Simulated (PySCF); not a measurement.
Run report: P23H13O13, excited-state calculation

P23H13O13, computed with TDDFT PBE/def2-SVP, vertical, gas phase, core orbitals frozen in the response (PySCF 2.14.0).

The geometry comes from this level: GFN2-xTB.

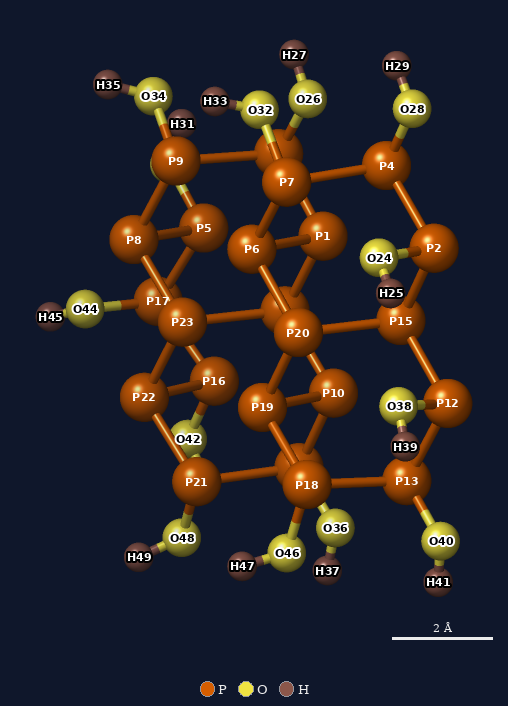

**Figure 1.** The structure (ball-and-stick view, seen at a tilt; atoms are numbered from 1 in the order of the input).

Input
```
{"job": {"kind": "uv", "basis": "def2-SVP", "grid": 1, "kgrid": 0, "vcut": null, "nstates": 6, "ntriplets": 2, "tda": false, "delta": ["ip_vertical"], "pop": true, "xc": "PBE"}, "charge": 0, "multiplicity": 1}
P     -1.624170    -1.110969    -0.324917
P     -1.650669    -0.979886    -4.490138
P     -3.206186    -1.167682     1.175391
P     -3.241098    -0.976876    -2.964824
P     -1.552806    -0.988159     3.768337
P     -1.644413     1.037195    -0.913445
P     -3.126442     1.184673    -2.529113
P     -1.604108     1.147389     3.146787
P     -3.274665     0.980028     1.709991
P      1.572673    -1.120508    -0.342554
P      3.186023    -1.163078     1.127550
P      1.529252    -1.109637    -4.447167
P      3.179263    -1.000878    -2.963879
P     -0.017329    -1.074422     1.151338
P     -0.067196    -1.110915    -2.941348
P      1.566002    -0.997930     3.738595
P      0.015858    -0.812297     5.307661
P      3.033367     1.160852    -2.563966
P      1.579536     1.024509    -0.927603
P     -0.037904     1.035905    -2.401327
P      3.255575     0.984316     1.661571
P      1.609297     1.140977     3.126078
P     -0.007680     1.094583     1.659767
O     -1.664745     0.620922    -4.854713
H     -1.005298     0.843334    -5.521520
O     -4.389216    -1.191620     0.040233
H     -5.270664    -1.182367     0.421634
O     -4.468484    -0.949801    -4.049912
H     -5.317488    -0.944627    -3.600388
O     -2.785504    -0.968338     4.834108
H     -3.636962    -1.025688     4.385689
O     -4.549758     1.173024    -1.695121
H     -4.802324     2.055368    -1.412804
O     -4.491305     0.689198     2.809423
H     -4.797239     1.496729     3.230976
O      4.343470    -1.172511    -0.036849
H      5.232127    -1.158328     0.327916
O      1.373717     0.454112    -4.983128
H      2.129931     0.714227    -5.518533
O      4.331606    -0.936342    -4.141844
H      5.207389    -1.067086    -3.770780
O      2.808573    -0.978284     4.795437
H      3.653366    -1.063990     4.340381
O     -0.005062     0.828493     5.528865
H      0.181742     1.067260     6.440824
O      4.471348     1.217711    -1.763591
H      4.661142     2.098374    -1.430835
O      4.495683     0.705000     2.736987
H      4.824605     1.519903     3.126142
```

The first line tells a small driver script what to run in PySCF; the rest is the geometry in Å.

Hardware: 4 CPU threads, shared host.

Run as:
```bash
OMP_NUM_THREADS=4 python <driver script> task.json out
```

Log
```
start: PBE on a coarse grid of 56211 points
cycle   1  E = -8826.8125582325  dE =  7.590e+00  |g| = 2.579e+00  |ddm| = 9.589e+00
cycle   2  E = -8809.7604179901  dE =  1.705e+01  |g| = 9.022e+00  |ddm| = 1.299e+01
cycle   3  E = -8824.8360343411  dE = -1.508e+01  |g| = 2.870e+00  |ddm| = 1.395e+01
cycle   4  E = -8826.4295424065  dE = -1.594e+00  |g| = 2.020e+00  |ddm| = 8.404e+00
cycle   5  E = -8827.7823973929  dE = -1.353e+00  |g| = 8.881e-01  |ddm| = 5.316e+00
cycle   6  E = -8827.8718262275  dE = -8.943e-02  |g| = 7.315e-01  |ddm| = 3.239e+00
cycle   7  E = -8828.0348770422  dE = -1.631e-01  |g| = 2.380e-01  |ddm| = 1.772e+00
cycle   8  E = -8828.0484029407  dE = -1.353e-02  |g| = 1.110e-01  |ddm| = 6.063e-01
cycle   9  E = -8828.0514449042  dE = -3.042e-03  |g| = 5.305e-02  |ddm| = 2.939e-01
cycle  10  E = -8828.0521523109  dE = -7.074e-04  |g| = 2.578e-02  |ddm| = 1.426e-01
cycle  11  E = -8828.0523574470  dE = -2.051e-04  |g| = 7.560e-03  |ddm| = 5.714e-02
final grid: 226033 points
cycle  12  E = -8829.4207151024  dE = -2.972e-05  |g| = 3.133e-02  |ddm| = 1.560e-01
cycle  13  E = -8829.4183369963  dE =  2.378e-03  |g| = 9.492e-02  |ddm| = 1.972e-01
cycle  14  E = -8829.4209093532  dE = -2.572e-03  |g| = 1.490e-02  |ddm| = 1.698e-01
cycle  15  E = -8829.4209736102  dE = -6.426e-05  |g| = 3.658e-03  |ddm| = 3.131e-02
cycle  16  E = -8829.4209786012  dE = -4.991e-06  |g| = 1.811e-03  |ddm| = 9.694e-03
cycle  17  E = -8829.4209752304  dE =  3.371e-06  |g| = 5.879e-04  |ddm| = 4.014e-03
cycle  18  E = -8829.4209789591  dE = -3.729e-06  |g| = 2.114e-04  |ddm| = 1.428e-03
cycle  19  E = -8829.4209746148  dE =  4.344e-06  |g| = 8.554e-05  |ddm| = 4.894e-04
converged SCF energy = -8829.4209746148
Vertical ionisation energy (delta-SCF) = 5.8209 eV   <S^2> = 0.752

Static polarisability (au): isotropic 624.614, principal 370.334 700.165 803.342

Singlet excitations
state   eV       nm        f      main configurations
  1   1.7682    701.2   0.00064   H-1->L 0.87, H->L 0.12
  2   1.8553    668.3   0.05137   H->L 0.82, H-1->L 0.12
  3   2.0498    604.9   0.00084   H-2->L 0.66, H->L+1 0.33
  4   2.0801    596.0   0.00234   H-1->L+1 0.76, H->L+1 0.16
  5   2.0987    590.8   0.01443   H->L+1 0.46, H-2->L 0.25, H-1->L+1 0.22
  6   2.1659    572.4   0.00299   H-3->L 0.96

Triplet excitations (Tamm-Dancoff, eV): 1.5877 1.6445
```

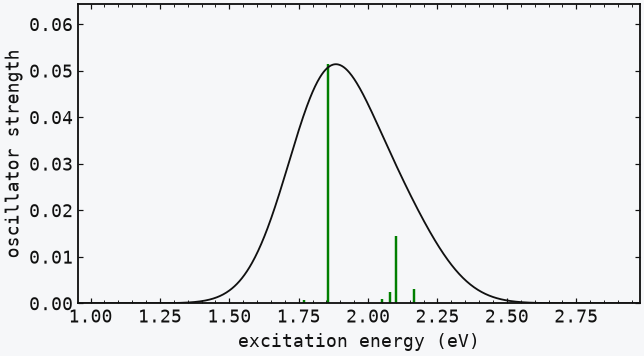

**Figure 2.** Computed excitations as sticks (degenerate states added up, dark ones marked on the axis), with a Gaussian envelope of 0.35 eV full width at half maximum, scaled to the tallest. Of the 6 states the lowest lies at 1.77 eV (f = 0.001); the strongest line is at 1.86 eV, or 668 nm (f = 0.051).

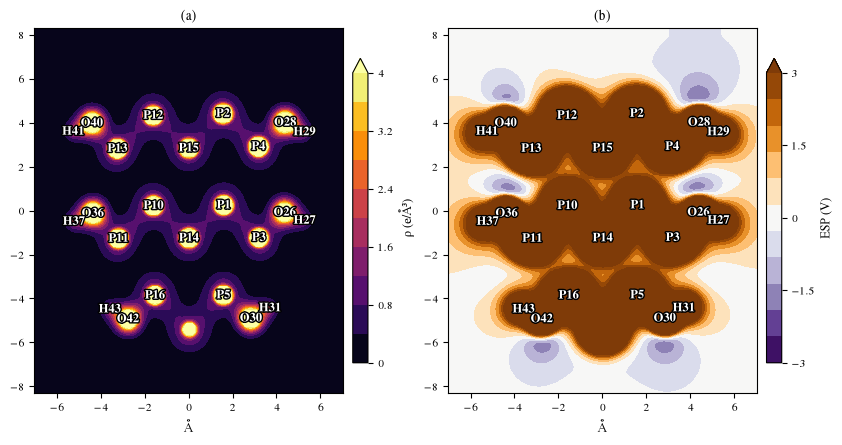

**Figure 3.** (a) total electron density; (b) electrostatic potential on the plane of atoms P4, O28 and H29. The section cuts through P, O and H sites. P–O (1.63 Å): ρ is about 1.3 e/Å³ halfway. O–H (0.96 Å): ρ at the midpoint is about 3.7 e/Å³, with its minimum of 2.4 e/Å³ about 0.8 Å from O.

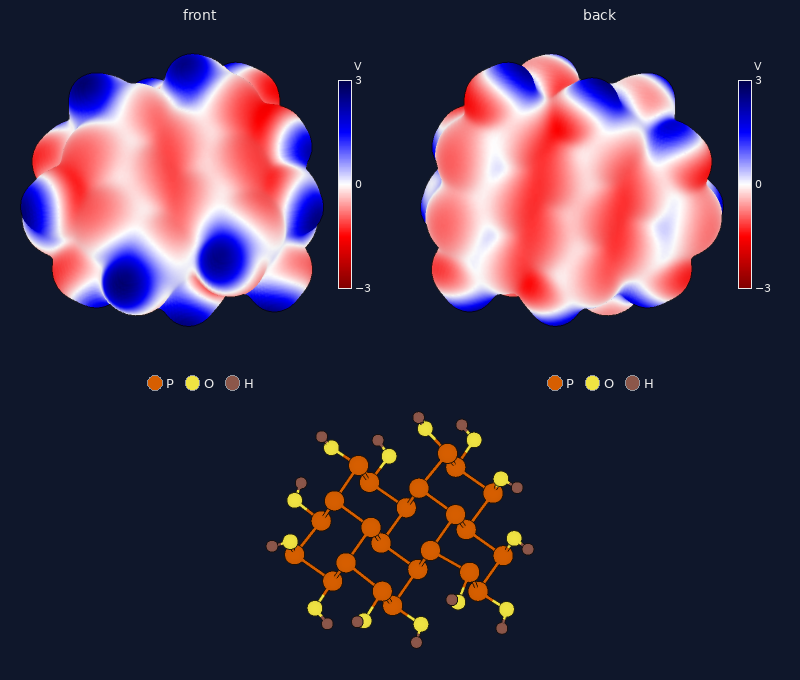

**Figure 4.** The electrostatic potential painted on the density surface at 0.002 e/bohr³, seen at a tilt and from behind; the colour scale runs from red (negative) to blue (positive). The bare structure is drawn below in the same view. Its dipole moment is 4.49 D.

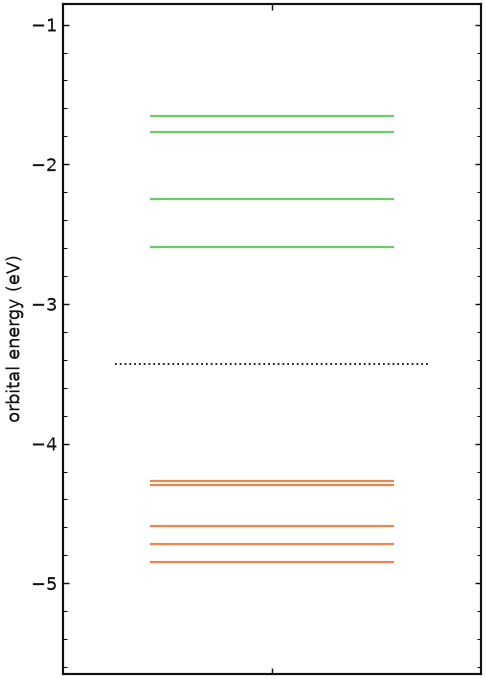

**Figure 5.** Orbital energies near the frontier; the dotted line parts filled from empty levels, and levels within 0.02 eV of each other stand side by side. Highest filled −4.27 eV, lowest empty −2.59 eV, 1.68 eV apart.

Key numbers

| quantity | value |
| --- | --- |
| outcome | converged |
| total energy | −8829.420975 hartree |
| HOMO | −4.27 eV |
| LUMO | −2.59 eV |
| dipole moment | 4.49 D |
| mean polarisability | 624.61 a.u. |
| vertical ionisation energy | 5.82 eV |
| lowest singlet excitation | 1.77 eV |
| wall time | 2.4 min (CPU time 7.7 min) |
| peak memory | 2.9 GiB |

Hardware: 4 threads of Arm Neoverse N1. The machine was shared with other jobs.
